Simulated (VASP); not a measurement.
Run report: Si₃C, potential calculation (part 1 of 2)

System: Si₃C (interface cell, 16 atoms in the cell).
Method: Kohn-Sham DFT of a periodic cell, LDA, VASP PAW LDA potentials, recommended, no spin polarisation (VASP 6.6.1).

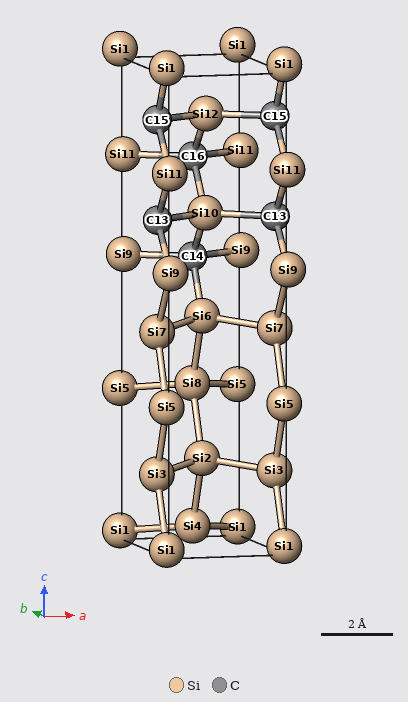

Figure 1. The input geometry (ball-and-stick view of the cell of the calculation, seen slightly off an axis; atoms are numbered from 1 in the order of the input). An atom can appear more than once, as a periodic image. Near neighbours in the periodic cell (some may lie outside the picture): Si has 1 C at 1.87 Å and 3 Si at 2.27 to 2.29 Å; Si has 4 Si at 2.26 to 2.31 Å; Si has 3 C at 1.93 to 2.02 Å and 1 Si at 2.31 Å; Si has 4 C at 1.92 to 2.09 Å; C has 4 Si at 1.87 to 2.09 Å.

## INCAR
```
SYSTEM = Si3C
PREC = Accurate
ENCUT = 220
EDIFF = 1E-6
ISMEAR = 0
SIGMA = 0.05
LREAL = .False.
LASPH = .True.
NELM = 60
ALGO = Fast
ISIF = 2
LWAVE = .False.
LCHARG = .True.
LVHAR = .True.
KPAR = 2
```

## KPOINTS
```
regular mesh
0
Gamma
  3 2 1
  0 0 0
```

## POSCAR
```
Si3C                                    
1.0
    3.4640085065      0.0000000000      0.0000000000
    0.0000000000      4.8988478100      0.0000000000
    0.0000000000      0.0000000000     13.7568324771
  Si              C             
    12     4
Direct
     0.0000000000000000    0.0411053785760228    0.0167614527434442
     0.5000000000000000    0.5434131046696093    0.1830297000483927
     0.0000000000000000    0.2524489188532621    0.1651264655456219
     0.5000000000000000    0.7463977727178720    0.0344909765144484
     0.0000000000000000    0.0433382828253436    0.3122902032503092
     0.5000000000000000    0.5410968202830675    0.4786339355603770
     0.0000000000000000    0.2462363006020011    0.4608805924374036
     0.5000000000000000    0.7522773783378599    0.3302293382499237
     0.0000000000000000    0.9592488230769750    0.5938845511325125
     0.5000000000000000    0.4752244348502241    0.6949182764989786
     0.0000000000000000    0.9750562600057834    0.8006107347309267
     0.5000000000000000    0.4590417612692521    0.9016207444074384
     0.0000000000000000    0.2372248491933850    0.6933233221876126
     0.5000000000000000    0.7453331319986050    0.5938081881943721
     0.0000000000000000    0.2453680615937385    0.9016867707229693
     0.5000000000000000    0.7371887211469991    0.8022040085752608
```

Hardware: 8 threads of AMD EPYC (Zen 3), 1656 GiB of memory available, shared host.

Launch command:
```bash
cat potpaw_LDA.64/Si/POTCAR potpaw_LDA.64/C/POTCAR > POTCAR
mpirun -np 8 vasp_std > vasp.out
```

## OSZICAR
```
N       E                     dE             d eps       ncg     rms          rms(c)
DAV:   1     0.717556864098E+02    0.71756E+02   -0.15454E+04   352   0.622E+02
DAV:   2    -0.103732228531E+03   -0.17549E+03   -0.16569E+03   452   0.144E+02
DAV:   3    -0.114249144566E+03   -0.10517E+02   -0.10390E+02   440   0.352E+01
DAV:   4    -0.114464207954E+03   -0.21506E+00   -0.21432E+00   456   0.545E+00
DAV:   5    -0.114470475548E+03   -0.62676E-02   -0.62625E-02   432   0.858E-01    0.208E+01
RMM:   6    -0.108747635471E+03    0.57228E+01   -0.13536E+01   373   0.101E+01    0.115E+01
RMM:   7    -0.108464124886E+03    0.28351E+00   -0.77130E+00   396   0.767E+00    0.395E+00
RMM:   8    -0.108240238923E+03    0.22389E+00   -0.15232E+00   379   0.397E+00    0.114E+00
RMM:   9    -0.108217903786E+03    0.22335E-01   -0.12420E-01   412   0.147E+00    0.300E-01
RMM:  10    -0.108219918246E+03   -0.20145E-02   -0.24844E-02   435   0.505E-01    0.242E-01
RMM:  11    -0.108219121750E+03    0.79650E-03   -0.36024E-03   416   0.216E-01    0.105E-01
RMM:  12    -0.108219252379E+03   -0.13063E-03   -0.16563E-03   424   0.130E-01    0.467E-02
RMM:  13    -0.108219201357E+03    0.51022E-04   -0.30255E-04   428   0.584E-02    0.888E-03
RMM:  14    -0.108219209645E+03   -0.82878E-05   -0.95419E-05   445   0.286E-02    0.780E-03
RMM:  15    -0.108219208505E+03    0.11397E-05   -0.10269E-05   409   0.115E-02    0.446E-03
RMM:  16    -0.108219208304E+03    0.20050E-06   -0.40609E-06   333   0.643E-03
   1 F= -.10821921E+03 E0= -.10821921E+03  d E =-.189009E-10
```

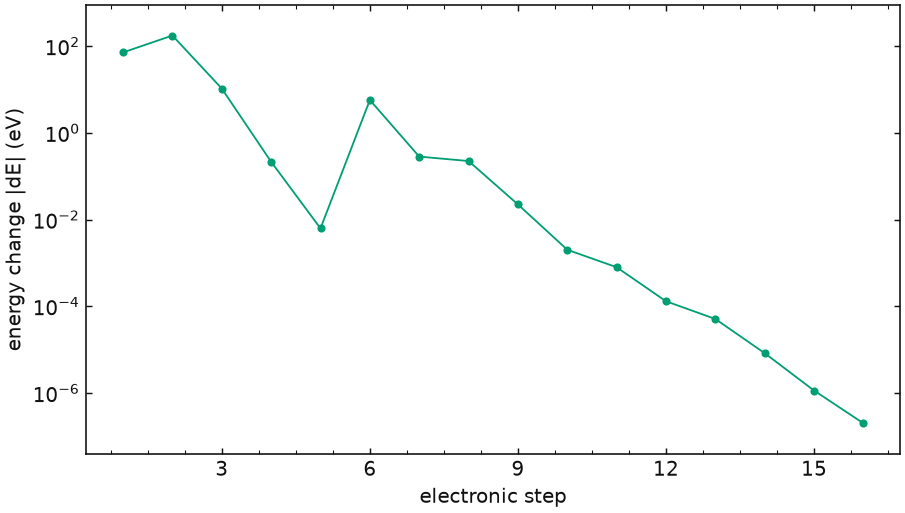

Figure 2. Convergence of the self-consistent field: energy change |dE| against the electronic step. It takes 16 electronic steps. The density is held fixed in the first few steps, and dE rises again when its update begins.

## Parts of OUTCAR
```
SYSTEM = Si3C
   PREC = Accurate
   ENCUT = 220
   EDIFF = 1E-6
   ISMEAR = 0
   LREAL = .False.
   LASPH = .True.
   NELM = 60
   ISIF = 2

 ion  position               nearest neighbor table
   1  0.000  0.041  0.017-  15 1.87   4 2.27   4 2.27   3 2.29  11 2.99  12 3.11  12 3.11
   2  0.500  0.543  0.183-   3 2.26   3 2.26   8 2.27   4 2.27
   3  0.000  0.252  0.165-   2 2.26   2 2.26   5 2.27   1 2.29
   4  0.500  0.746  0.034-   1 2.27   1 2.27   2 2.27  12 2.31
   5  0.000  0.043  0.312-   8 2.26   8 2.26   3 2.27   7 2.27
   6  0.500  0.541  0.479-  14 1.87   7 2.27   7 2.27   8 2.29  10 2.99   9 3.12   9 3.12
   7  0.000  0.246  0.461-   6 2.27   6 2.27   5 2.27   9 2.31
   8  0.500  0.752  0.330-   5 2.26   5 2.26   2 2.27   6 2.29
   9  0.000  0.959  0.594-  13 1.93  14 2.02  14 2.02   7 2.31  11 2.84   6 3.12   6 3.12
  10  0.500  0.475  0.695-  14 1.92  16 1.96  13 2.09  13 2.09  12 2.84   6 2.99
  11  0.000  0.975  0.801-  15 1.92  13 1.96  16 2.09  16 2.09   9 2.84   1 2.99
  12  0.500  0.459  0.902-  16 1.93  15 2.02  15 2.02   4 2.31  10 2.84   1 3.11   1 3.11
  13  0.000  0.237  0.693-   9 1.93  11 1.96  10 2.09  10 2.09
  14  0.500  0.745  0.594-   6 1.87  10 1.92   9 2.02   9 2.02
  15  0.000  0.245  0.902-   1 1.87  11 1.92  12 2.02  12 2.02
  16  0.500  0.737  0.802-  12 1.93  10 1.96  11 2.09  11 2.09

  LATTYP: Found a simple orthorhombic cell.
 ALAT       =     3.4640085065
 B/A-ratio  =     1.4142135624
 C/A-ratio  =     3.9713622098

  Lattice vectors:

 A1 = (   3.4640085065,   0.0000000000,   0.0000000000)
 A2 = (   0.0000000000,   4.8988478100,   0.0000000000)
 A3 = (   0.0000000000,   0.0000000000,  13.7568324771)

Analysis of symmetry for initial positions (statically):
=====================================================================
 Subroutine PRICEL returns:
 Original cell was already a primitive cell.

 Routine SETGRP: Setting up the symmetry group for a
 simple orthorhombic supercell.

 Subroutine GETGRP returns: Found  2 space group operations
 (whereof  2 operations were pure point group operations)
 out of a pool of  8 trial point group operations.

The static configuration has the point symmetry C_1h.

Analysis of symmetry for dynamics (positions and initial velocities):
=====================================================================
 Subroutine PRICEL returns:
 Original cell was already a primitive cell.

 Routine SETGRP: Setting up the symmetry group for a
 simple orthorhombic supercell.

 Subroutine GETGRP returns: Found  2 space group operations
 (whereof  2 operations were pure point group operations)
 out of a pool of  8 trial point group operations.

The dynamic configuration has the point symmetry C_1h.

 Subroutine INISYM returns: Found  2 space group operations
 (whereof  2 operations are pure point group operations),
 and found     1 'primitive' translations

----------------------------------------------------------------------------------------

                                     Primitive cell

  volume of cell :     233.4486

  direct lattice vectors                    reciprocal lattice vectors
     3.464008506  0.000000000  0.000000000     0.288682894  0.000000000  0.000000000
     0.000000000  4.898847810  0.000000000     0.000000000  0.204129632  0.000000000
     0.000000000  0.000000000 13.756832477     0.000000000  0.000000000  0.072691152

  length of vectors
     3.464008506  4.898847810 13.756832477     0.288682894  0.204129632  0.072691152

  position of ions in fractional coordinates (direct lattice)
     0.000000000  0.041105379  0.016761453
     0.500000000  0.543413105  0.183029700
     0.000000000  0.252448919  0.165126466
     0.500000000  0.746397773  0.034490977
     0.000000000  0.043338283  0.312290203
     0.500000000  0.541096820  0.478633936
     0.000000000  0.246236301  0.460880592
     0.500000000  0.752277378  0.330229338
     0.000000000  0.959248823  0.593884551
     0.500000000  0.475224435  0.694918276
     0.000000000  0.975056260  0.800610735
     0.500000000  0.459041761  0.901620744
     0.000000000  0.237224849  0.693323322
     0.500000000  0.745333132  0.593808188
     0.000000000  0.245368062  0.901686771
     0.500000000  0.737188721  0.802204009

  ion indices of the primitive-cell ions
   primitive index   ion index
                 1           1
                 2           2
                 3           3
                 4           4
                 5           5
                 6           6
                 7           7
                 8           8
                 9           9
                10          10
                11          11
                12          12
                13          13
                14          14
                15          15
                16          16

----------------------------------------------------------------------------------------

 KPOINTS: regular mesh

Automatic generation of k-mesh.
 Grid dimensions read from file:
 generate k-points for:    3    2    1

 Generating k-lattice:

  Cartesian coordinates                     Fractional coordinates (reciprocal lattice)
     0.096227631  0.000000000  0.000000000     0.333333333  0.000000000  0.000000000
     0.000000000  0.102064816  0.000000000     0.000000000  0.500000000  0.000000000
     0.000000000  0.000000000  0.072691152     0.000000000  0.000000000  1.000000000

  Length of vectors
     0.096227631  0.102064816  0.072691152

  Shift w.r.t. Gamma in fractional coordinates (k-lattice)
     0.000000000  0.000000000  0.000000000

 Subroutine IBZKPT returns following result:
 ===========================================

 Found      4 irreducible k-points:

 Following reciprocal coordinates:
            Coordinates               Weight
  0.000000  0.000000  0.000000      1.000000
  0.333333  0.000000  0.000000      2.000000
  0.000000  0.500000  0.000000      1.000000
  0.333333  0.500000  0.000000      2.000000
   k-points           NKPTS =      4   k-points in BZ     NKDIM =      4   number of bands    NBANDS=     44
   number of dos      NEDOS =    301   number of ions     NIONS =     16
   total plane-waves  NPLWV =  30240
   dimension x,y,z NGX =    18 NGY =   24 NGZ =   70
   dimension x,y,z NGXF=    36 NGYF=   48 NGZF=  140
   ions per type =              12   4
   NGX,Y,Z   is equivalent  to a cutoff of   8.64,  8.14,  8.46 a.u.
   NGXF,Y,Z  is equivalent  to a cutoff of  17.28, 16.29, 16.92 a.u.
 SYSTEM =  Si3C
   PREC   = accura    normal or accurate (medium, high low for compatibility)
   ISTART =      0    job   : 0-new  1-cont  2-samecut
   ICHARG =      2    charge: 1-file 2-atom 10-const
   ISPIN  =      1    spin polarized calculation?
   LNONCOLLINEAR =      F non collinear calculations
   LSORBIT =      F    spin-orbit coupling
   LASPH  =      T    aspherical Exc in radial PAW
   ENCUT  =  220.0 eV  16.17 Ry    4.02 a.u.   4.19  5.92 16.64*2*pi/ulx,y,z
   NELM   =     60;   NELMIN=  2; NELMDL= -5     # of ELM steps
   EDIFF  = 0.1E-05   stopping-criterion for ELM
   LREAL  =      F    real-space projection
   EDIFFG = 0.1E-04   stopping-criterion for IOM
   NSW    =      0    number of steps for IOM
   IBRION =     -1    ionic relax: 0-MD 1-quasi-New 2-CG
   NFREE  =      0    steps in history (QN), initial steepest desc. (CG)
   ISIF   =      2    stress and relaxation
   ISYM   =      2    0-nonsym 1-usesym 2-fastsym
   POTIM  = 0.5000    time-step for ionic-motion
   TEBEG  =    0.0;   TEEND  =   0.0 temperature during run
   PSTRESS=    0.0 pullay stress
   NELECT =      64.0000    total number of electrons
   NUPDOWN=      -1.0000    fix difference up-down
   EMIN   =  10.00;   EMAX   =-10.00  energy-range for DOS
   EFERMI =   0.00;   METHOD = LEGACY
   ISMEAR =     0;   SIGMA  =   0.05  broadening in eV -4-tet -1-fermi 0-gaus
   EFERMI_NEDOS =   21; number of points for ismear=-14 and -15
   IALGO  =     68    algorithm
   IMIX   =      4    mixing-type and parameters
     AMIX     =   0.40;   BMIX     =  1.00
     AMIX_MAG =   1.60;   BMIX_MAG =  1.00
  volume/ion in A,a.u.               =      14.59        98.46
  Fermi-wavevector in a.u.,A,eV,Ry     =   1.063501  2.009725 15.388643  1.131033
  Thomas-Fermi vector in A             =   2.198987
   LORBIT       =      0    0 simple, 1 ext, 2 COOP (PROOUT), +10 PAW based schemes
   GGA     = CA    functional components
   LHFCALC =     F    Hartree Fock is set to
   AEXX    =    0.0000 exact exchange contribution
   IVDW    =     0    specifies the selected vdW correction
   LEPSILON=     F    determine dielectric tensor
   LRPA    =     F    only Hartree local field effects (RPA)
 non-spin polarized calculation
 RMM-DIIS sequential band-by-band and
 Gauss-broadening in eV      SIGMA  =   0.05
  energy-cutoff  :      220.00
  volume of cell :      233.45
 maximum number of plane-waves:      1744
 NGX is ok and might be reduce to    18
   NGX =  9   NGY = 11   NGZ = 33
```

Cost: the VASP run behind this (16 atoms in its input) took 4.9 s of wall time on 8 MPI ranks of AMD EPYC 7R13 (Zen 3). The machine was shared with other jobs.
